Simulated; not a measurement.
## In2S3 (alpha (ferroelectric) quintuple layer): a many-body input that goes wrong, and its mend

What is wrong with this input for In2S3 (alpha (ferroelectric) quintuple layer)?

Calculated with an electronic-structure code; G0W0 on PBE, plane waves, PAW.

### 1. The starting structure

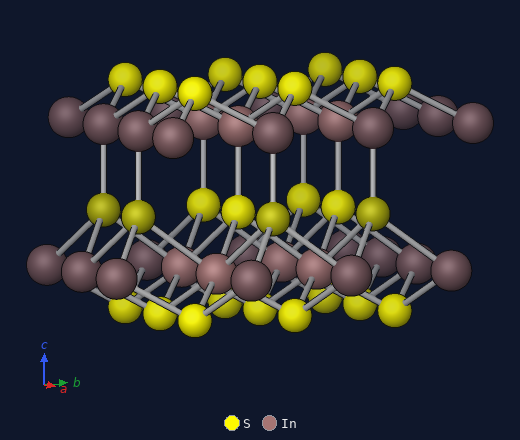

The starting structure, seen from the side, with the c axis up (sulfur yellow, indium brown). 2×2×1 cells are drawn. Some periodic images of atoms are drawn too.

The cell holds 5 atoms: 3 S and 2 In. Its edges and angles: a = 3.928 Å, b = 3.928 Å, c = 36.000 Å, α = 90.0°, β = 90.0°, γ = 120.0°. Vacuum lies along c.

The structure was relaxed with PBE. The runs that relaxed it are not among those shown. The default PAW set here is soft_2. Its files were made with PBE. The Coulomb interaction is cut off across the vacuum.

### 2. First try

File input.yaml:

```yaml
crystal:
  lattice:
    - [3.9280832381, 0.0, 0.0]
    - [-1.9640416191, 3.4018198724, 0.0]
    - [0.0, 0.0, 36.0]
  atoms:
    - { symbol: S, position: [0.0, 0.0, 0.5887208904] }
    - { symbol: In, position: [0.3333333333, 0.6666666667, 0.5569093653] }
    - { symbol: S, position: [0.3333333333, 0.6666666667, 0.489955579] }
    - { symbol: In, position: [0.6666666667, 0.3333333333, 0.4447571059] }
    - { symbol: S, position: [0.0, 0.0, 0.4112791096] }
  periodic: [true, true, false]
kpoints:
  mp_grid: { grid: [3, 3, 1] }
hamiltonian:
  xc: pbe
scf:
  occupations: { method: fixed }
gw:
  n_empty_bands: 507
  ecut_chi: 60
  qp_bands: [v2, c2]
  qp_kpoints: band_edges
  screening: { model: contour_deformation }
  static_remainder: true
```

The run is started by

```sh
$ dft run input.yaml --threads 8 --pin off --max-ram 17510MiB --backend cpu --events-out ev --progress --plain --runs-dir out
```

Numbers of over 12 decimals in the logs are rounded to 6 here.

What it wrote:

```text
Error: gw.static_remainder: true with hamiltonian.pseudopotentials.kind: paw|paw_fr|all_electron — the remainder's closure is formed of plane waves alone, without the terms of the atoms; leave out gw.static_remainder, or use kind: nc
```

Elapsed: 0.02 s, on 8 threads of Intel Xeon 6975P-C (Granite Rapids), shared host; peak memory 0.04 GiB.

**Diagnosis.**

The program refused the input before any cycle.

The program's message: “Error: gw.static_remainder: true with hamiltonian.pseudopotentials.kind: paw|paw_fr|all_electron — the remainder's closure is formed of plane waves alone, without the terms of the atoms; leave out gw. …”

The fault: static remainder on PAW. The remainder's closure is built from plane waves alone and lacks the terms inside the atoms.

### 3. A better input

Now the one-shot GW correction: screening in the RPA, then the self-energy of the levels asked for.

Edit input.yaml of step 2 so:

```diff
@@ -19,4 +19,4 @@
 gw:
-  n_empty_bands: 507
-  ecut_chi: 60
+  n_empty_bands: 266
+  ecut_chi: 39.0
   qp_bands: [v2, c2]
@@ -24,2 +24 @@
   screening: { model: contour_deformation }
-  static_remainder: true
```

What it wrote:

```text
[...]
Crystal: 5 atoms, lattice volume = 481.055 Å³
Basis set: ecut = 420 eV, 9529 PW (Γ)
Bands: 27, of which v1, the nominal top of the filled ones, is band 22 counted from 1 (21 counted from 0)
Symmetry: 6 space group operations
[...]
k-points: 3 of 9 (time reversal used)
[...]
SCF iter   1: F=—  HF=-13904.296226 eV  |F-HF|=—  |Δ(HF+E_count)|=         —  Δρ=1.10e-3  dr2=1.11e-2  ethr=1.77e-3  ⟨swp⟩=7.0  Hψ=412  notcnv=0  defer=9
[...]
SCF iter   8: F=-13904.296083 eV  HF=-13904.296083 eV  |F-HF|=7.10e-8  |Δ(HF+E_count)|=   5.87e-7  Δρ=2.80e-6  dr2=4.87e-8  ethr=2.27e-10  ⟨swp⟩=16.0  Hψ=515  notcnv=0
SCF 1 converged in 8 iterations: F = -13904.296083 eV  dr2 = 4.87e-8
[...]
NSCF: frozen V_eff on 3 k-points
G₀W₀ screening: q 1/3
[... further progress lines ...]
[...]
SCF converged after 8 iterations
Free energy (F): -13904.296083 eV
[...]
ik  band        ε_KS         Σx   Σc(E_QP)       V_xc       Z   E_QP_lin       E_QP  E_QP is
     0    21     -6.3504   -18.8780     2.7081   -15.9686  0.7116    -6.5532    -6.5516  root
     0    22     -6.3504   -18.8780     2.7081   -15.9686  0.7116    -6.5532    -6.5516  root
     0    23     -5.1114    -9.9749    -2.9655   -13.5395  0.7528    -4.4999    -4.5123  root
     0    24     -3.6672    -9.6978    -3.5121   -14.0030  0.7511    -2.8469    -2.8741  root
     1    21     -6.7570   -17.3457     2.6791   -14.4771  0.6932    -6.9484    -6.9465  root
     1    22     -6.3388   -18.5285     2.6676   -15.6623  0.7168    -6.5388    -6.5373  root
     1    23     -3.9995    -9.6333    -3.3564   -13.7865  0.7503    -3.1753    -3.2027  root
     1    24     -3.4365    -9.4996    -3.4247   -13.7127  0.7485    -2.6207    -2.6482  root
     2    21     -7.6108   -17.6017     2.5385   -14.8751  0.7352    -7.8032    -7.7989  root
     2    22     -6.4317   -17.6196     2.7110   -14.6942  0.7012    -6.6480    -6.6460  root
     2    23     -3.3562    -8.9053    -3.2874   -12.8715  0.7529    -2.6592    -2.6774  root
     2    24     -3.2045   -10.6505    -3.4997   -15.0974  0.7433    -2.2105    -2.2573  root
[key lines of the parts left out:]
Fermi energy:    -6.338763 eV
```

It took 15 s on 8 threads; peak memory 2.9 GiB; 84 s of CPU time.

This step gave:

```yaml
bands_summed: 288
plane_waves_in_the_screening_matrix: 217
q_points_in_the_mesh: 9
g0w0_gap_on_the_mesh: 2.025 eV
k_of_the_valence_top: 0, 0.3333, 0
k_of_the_conduction_bottom: 0, 0, 0
starting_gap_on_the_mesh: 1.227 eV
z_at_the_valence_top: 0.7168
z_at_the_conduction_bottom: 0.7528
least_direct_g0w0_gap_on_the_computed_points: 2.039 eV
```

The gap on the mesh goes from 1.23 eV to 2.03 eV, a correction of +0.80 eV. Between the two edge states, bare exchange in place of the xc potential would open the gap by 6.43 eV, and correlation takes back 5.63 eV.

### 4. Results

| Quantity | Value |
| --- | --- |
| first try | refused after 0.02 s |
| better run | G0W0 gap on the mesh 2.03 eV (3×3×1 mesh, 266 empty bands, screening to 39 eV) |

**Reading.** The second run differs in: empty bands, screening cutoff (eV) and static remainder. Bands and cutoff are finite, so the gap is not at the basis limit. The miss can reach some tenths of an eV and take either sign; the mesh is an error of its own. Mesh or cutoff lie under what a gap needs, so these runs test behaviour and cost; their gaps are not to be quoted. The mesh in the plane is coarse for a sheet; gap and any exciton binding can still move on denser ones. The many-body steps are scalar-relativistic: spin-orbit coupling is not in them.

[Paths, hosts, dates, memory and timing lines, banners, echoed tables and standing remarks are left out of the program output.]

[Logs are printed without paths, hosts, clocks, repeated set-up lines and the standing remarks that a program may print on its own settings, such as how far it seeks lower states.]

[Runs of the session that timed out or met a known fault of the program may be left out.]

[Cells called generated may have been cut or substituted from an entry of the Crystallography Open Database or the Materials Project.]

[Hosts, paths, dates, database ids (printed as entryN), source tags and the programs' standing remarks are cut or masked in the printed files.]
